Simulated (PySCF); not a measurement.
# B₂BrH₄NO: NMR shifts at several levels of theory, part 2 of 2

PySCF 2.14.0. Atoms count from 0. The steps go on from the part before.

### Step 9. Shielding tensors: KT3/pcSseg-2

Job settings and geometry (Å):

```
{"job": {"kind": "nmr", "xc": "KT3", "basis": "pcSseg-2", "pop": false}, "charge": 0, "multiplicity": 1}
B     -1.781016     0.600893     0.391404
O     -0.428750     0.618329     0.418410
B      0.525050    -0.229398    -0.087617
N      1.780866    -0.287474     0.505206
Br     0.161109    -1.329165    -1.644512
H     -2.374371    -0.339839    -0.085991
H     -2.352895     1.550459     0.875151
H      2.006339     0.275836     1.315258
H      2.522773    -0.883977     0.169487
```

Level: GIAO KT3/pcSseg-2 NMR shielding, non-relativistic, gas phase.

Output:

```text
coarse grid: 37880 points
cycle   1  E = -2768.2644274462  dE = -7.326e-01  |g| = 1.046e+00  |ddm| = 2.052e+00
cycle   2  E = -2767.6646725544  dE =  5.998e-01  |g| = 1.877e+00  |ddm| = 1.734e+00
cycle   3  E = -2768.3778057213  dE = -7.131e-01  |g| = 3.666e-01  |ddm| = 1.515e+00
cycle   4  E = -2768.4010715840  dE = -2.327e-02  |g| = 1.725e-01  |ddm| = 3.068e-01
cycle   5  E = -2768.4070464486  dE = -5.975e-03  |g| = 5.044e-02  |ddm| = 1.154e-01
cycle   6  E = -2768.4075585559  dE = -5.121e-04  |g| = 1.592e-02  |ddm| = 4.510e-02
cycle   7  E = -2768.4076190224  dE = -6.047e-05  |g| = 5.606e-03  |ddm| = 1.621e-02
cycle   8  E = -2768.4076231960  dE = -4.174e-06  |g| = 1.376e-03  |ddm| = 3.988e-03
final grid: 79184 points
cycle   9  E = -2768.4076690466  dE =  8.045e-07  |g| = 2.226e-03  |ddm| = 3.389e-03
cycle  10  E = -2768.4076663472  dE =  2.699e-06  |g| = 3.851e-03  |ddm| = 4.771e-03
cycle  11  E = -2768.4076704081  dE = -4.061e-06  |g| = 3.155e-04  |ddm| = 3.030e-03
cycle  12  E = -2768.4076704238  dE = -1.577e-08  |g| = 5.528e-05  |ddm| = 2.129e-04
cycle  13  E = -2768.4076704245  dE = -6.271e-10  |g| = 7.350e-06  |ddm| = 3.219e-05
converged SCF energy = -2768.4076704245

GIAO shielding tensors (ppm)
atom      isotropic    diamagn.    paramagn.     s11        s22        s33       span
  0 B       52.195     193.505    -141.310      4.772     51.945     99.868     95.096
  1 O       71.780     393.037    -321.256    -68.478    -27.982    311.802    380.281
  2 B       70.849     193.689    -122.840     49.427     76.539     86.581     37.154
  3 N      175.487     316.025    -140.538    110.305    186.751    229.405    119.100
  4 Br    2522.400    3130.407    -608.007   2224.874   2473.015   2869.312    644.438
  5 H       25.778      29.960      -4.182     23.395     24.333     29.607      6.212
  6 H       26.098      28.846      -2.748     25.220     26.086     26.987      1.767
  7 H       27.973      30.380      -2.406     22.717     24.114     37.089     14.372
  8 H       27.962      29.679      -1.717     21.997     27.481     34.408     12.412
```

Run time: 40 s. Hardware: 1 thread of Arm Neoverse V1, shared host; peak memory 0.93 GiB.

Key values: δ B0 46.4, B2 27.8, O1 252.0, N3 83.2, H5 5.42, H7 3.39 ppm (means over like atoms).

### Step 10. Nuclear shieldings: B97-D/pcSseg-2

Settings changed since step 9:

```diff
@@ -1,2 +1,2 @@
-{"job": {"kind": "nmr", "xc": "KT3", "basis": "pcSseg-2", "pop": false}, "charge": 0, "multiplicity": 1}
+{"job": {"kind": "nmr", "xc": "B97-D", "basis": "pcSseg-2", "pop": false}, "charge": 0, "multiplicity": 1}
 B     -1.781016     0.600893     0.391404
```

Level: GIAO B97-D/pcSseg-2 NMR shielding, non-relativistic, gas phase.

Output:

```text
coarse grid: 37880 points
cycle   1  E = -2757.5871928903  dE = -7.754e-01  |g| = 1.171e+00  |ddm| = 2.131e+00
cycle   2  E = -2757.0304882441  dE =  5.567e-01  |g| = 1.888e+00  |ddm| = 1.536e+00
cycle   3  E = -2757.6798372713  dE = -6.493e-01  |g| = 4.930e-01  |ddm| = 1.388e+00
cycle   4  E = -2757.7244034979  dE = -4.457e-02  |g| = 1.461e-01  |ddm| = 3.230e-01
cycle   5  E = -2757.7276542838  dE = -3.251e-03  |g| = 8.040e-02  |ddm| = 1.150e-01
cycle   6  E = -2757.7289743912  dE = -1.320e-03  |g| = 1.227e-02  |ddm| = 4.702e-02
cycle   7  E = -2757.7290022165  dE = -2.783e-05  |g| = 8.309e-03  |ddm| = 1.573e-02
cycle   8  E = -2757.7290163809  dE = -1.416e-05  |g| = 8.920e-04  |ddm| = 5.880e-03
cycle   9  E = -2757.7290165481  dE = -1.672e-07  |g| = 4.009e-04  |ddm| = 1.017e-03
final grid: 79184 points
cycle  10  E = -2757.7290262365  dE = -1.173e-07  |g| = 5.169e-04  |ddm| = 1.912e-03
cycle  11  E = -2757.7290260758  dE =  1.607e-07  |g| = 9.433e-04  |ddm| = 1.079e-03
cycle  12  E = -2757.7290263031  dE = -2.273e-07  |g| = 1.583e-04  |ddm| = 6.885e-04
cycle  13  E = -2757.7290263071  dE = -3.933e-09  |g| = 2.290e-05  |ddm| = 8.356e-05
cycle  14  E = -2757.7290263071  dE = -9.186e-11  |g| = 9.718e-06  |ddm| = 1.954e-05
converged SCF energy = -2757.7290263071

GIAO shielding tensors (ppm)
atom      isotropic    diamagn.    paramagn.     s11        s22        s33       span
  0 B       48.819     193.435    -144.616     -0.033     48.329     98.161     98.193
  1 O       71.126     394.706    -323.579    -72.763    -30.745    316.886    389.649
  2 B       66.866     193.666    -126.800     43.964     73.222     83.413     39.450
  3 N      172.926     316.893    -143.967    106.771    185.743    226.264    119.493
  4 Br    2491.070    3127.993    -636.923   2183.681   2438.741   2850.789    667.108
  5 H       25.698      29.899      -4.201     23.166     24.325     29.604      6.438
  6 H       26.050      29.258      -3.208     25.236     26.086     26.829      1.593
  7 H       28.053      30.471      -2.418     22.852     24.348     36.960     14.107
  8 H       28.032      29.880      -1.848     22.103     27.628     34.364     12.261
```

Run time: 41 s. Hardware: 1 thread of Arm Neoverse V1, shared host; peak memory 1.1 GiB.

This run: δ B0 47.5, B2 29.5, O1 254.1, N3 85.0, H5 5.52, H7 3.35 ppm (means over like atoms).

### Step 11. Nuclear shieldings: B3LYP/pcSseg-2

Settings changed since step 10:

```diff
@@ -1,2 +1,2 @@
-{"job": {"kind": "nmr", "xc": "B97-D", "basis": "pcSseg-2", "pop": false}, "charge": 0, "multiplicity": 1}
+{"job": {"kind": "nmr", "xc": "B3LYP", "basis": "pcSseg-2", "pop": false}, "charge": 0, "multiplicity": 1}
 B     -1.781016     0.600893     0.391404
```

Method: GIAO B3LYP/pcSseg-2 NMR shielding, non-relativistic, gas phase.

Output:

```text
coarse grid: 37880 points
cycle   1  E = -2756.4509941017  dE = -7.397e-01  |g| = 1.227e+00  |ddm| = 2.103e+00
cycle   2  E = -2756.2360563661  dE =  2.149e-01  |g| = 1.457e+00  |ddm| = 1.026e+00
cycle   3  E = -2756.5399444933  dE = -3.039e-01  |g| = 4.086e-01  |ddm| = 8.509e-01
cycle   4  E = -2756.5689330079  dE = -2.899e-02  |g| = 7.656e-02  |ddm| = 2.037e-01
cycle   5  E = -2756.5694698118  dE = -5.368e-04  |g| = 3.659e-02  |ddm| = 4.689e-02
cycle   6  E = -2756.5697489088  dE = -2.791e-04  |g| = 5.307e-03  |ddm| = 1.983e-02
cycle   7  E = -2756.5697525170  dE = -3.608e-06  |g| = 1.975e-03  |ddm| = 3.559e-03
final grid: 79184 points
cycle   8  E = -2756.5697694040  dE =  6.689e-07  |g| = 2.549e-03  |ddm| = 3.354e-03
cycle   9  E = -2756.5697678812  dE =  1.523e-06  |g| = 3.493e-03  |ddm| = 4.295e-03
cycle  10  E = -2756.5697710751  dE = -3.194e-06  |g| = 3.267e-04  |ddm| = 2.524e-03
cycle  11  E = -2756.5697710914  dE = -1.632e-08  |g| = 3.280e-05  |ddm| = 1.825e-04
cycle  12  E = -2756.5697710916  dE = -2.369e-10  |g| = 1.431e-05  |ddm| = 3.439e-05
converged SCF energy = -2756.5697710916

GIAO shielding tensors (ppm)
atom      isotropic    diamagn.    paramagn.     s11        s22        s33       span
  0 B       44.794     191.405    -146.611     -8.400     44.336     98.446    106.846
  1 O       66.843     394.200    -327.358    -81.099    -40.213    321.839    402.938
  2 B       64.080     191.743    -127.662     38.408     72.114     81.720     43.312
  3 N      170.746     316.134    -145.388     99.487    185.484    227.266    127.780
  4 Br    2512.243    3125.426    -613.183   2204.152   2462.591   2869.987    665.835
  5 H       25.719      29.602      -3.883     23.125     24.261     29.771      6.647
  6 H       26.030      29.332      -3.302     25.144     26.176     26.770      1.625
  7 H       27.987      30.527      -2.540     22.695     24.301     36.965     14.270
  8 H       27.957      30.024      -2.068     21.939     27.545     34.386     12.447
```

Run time: 32 s. Hardware: 1 thread of Arm Neoverse V1, shared host; peak memory 1.1 GiB.

Key values: δ B0 51.6, B2 32.3, O1 259.0, N3 87.8, H5 5.51, H7 3.42 ppm (means over like atoms).

### Step 12. Comparing the runs: NMR shifts

Shifts (ppm), means over like atoms, with basis size and wall time:

```
           run    H5    H7    B0    B2     O1     N3  Br4  functions  time
   HF/pcSseg-2  5.09  3.37  48.3  32.6  196.3   70.5  -47        263  27 s
  LDA/pcSseg-2  6.00  3.60  57.7  31.2  301.2  101.1  142        263  42 s
  PBE/pcSseg-2  5.77  3.47  51.8  30.0  279.3   93.2   88        263  54 s
 BLYP/pcSseg-2  5.64  3.41  50.9  31.3  276.3   91.9   64        263  55 s
 BP86/pcSseg-2  5.73  3.45  51.0  30.0  274.3   91.3   80        263  47 s
 OPBE/pcSseg-2  5.69  3.46  48.7  27.6  258.4   87.3   76        263  52 s
  KT2/pcSseg-2  5.58  3.43  48.4  27.9  266.5   86.8   74        263  40 s
  KT3/pcSseg-2  5.42  3.39  46.4  27.8  252.0   83.2   48        263  40 s
B97-D/pcSseg-2  5.52  3.35  47.5  29.5  254.1   85.0   44        263  41 s
B3LYP/pcSseg-2  5.51  3.42  51.6  32.3  259.0   87.8   41        263  32 s
```

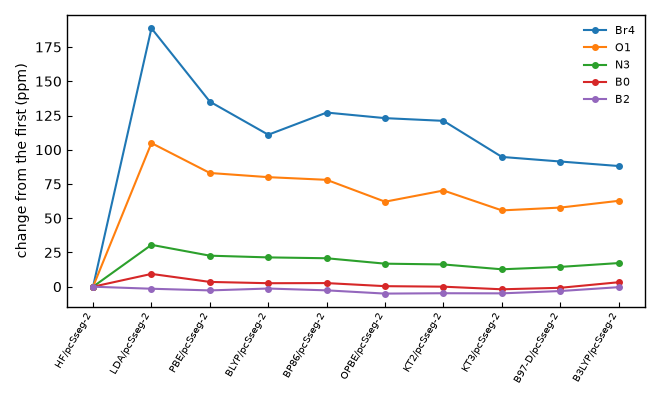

How five of the tabulated atoms move from run to run.

### Step 13. Outcome

The summary covers parts 1 to 2.

| quantity | value |
| --- | --- |
| ¹H shifts against TMS (HF/pcSseg-2, means over atoms taken as alike) | 5.09, 3.37 ppm |
| ¹¹B shifts against BF3·OEt2 (HF/pcSseg-2) | 48.3, 32.6 ppm |
| ¹⁷O shifts against H2O (HF/pcSseg-2) | 196.3 ppm |
| ¹⁵N shifts against NH3 (HF/pcSseg-2) | 70.5 ppm |
| ⁷⁹Br shifts against HBr (HF/pcSseg-2) | -47 ppm |
| range of the shift of Br4 | -47 to 142 ppm |

In words: Single values in the summary come from the first sound run of each kind (HF/pcSseg-2), which need not be the best level. At HF/pcSseg-2: Shielding is most anisotropic at Br4 (span 540 ppm, paramagnetic term -455 ppm). Across the 10 runs the shift of Br4 moves most, between -47 (HF/pcSseg-2) and 142 ppm (LDA/pcSseg-2). Spin-orbit coupling is left out, which matters for shieldings and couplings at and beside the heavy atoms.
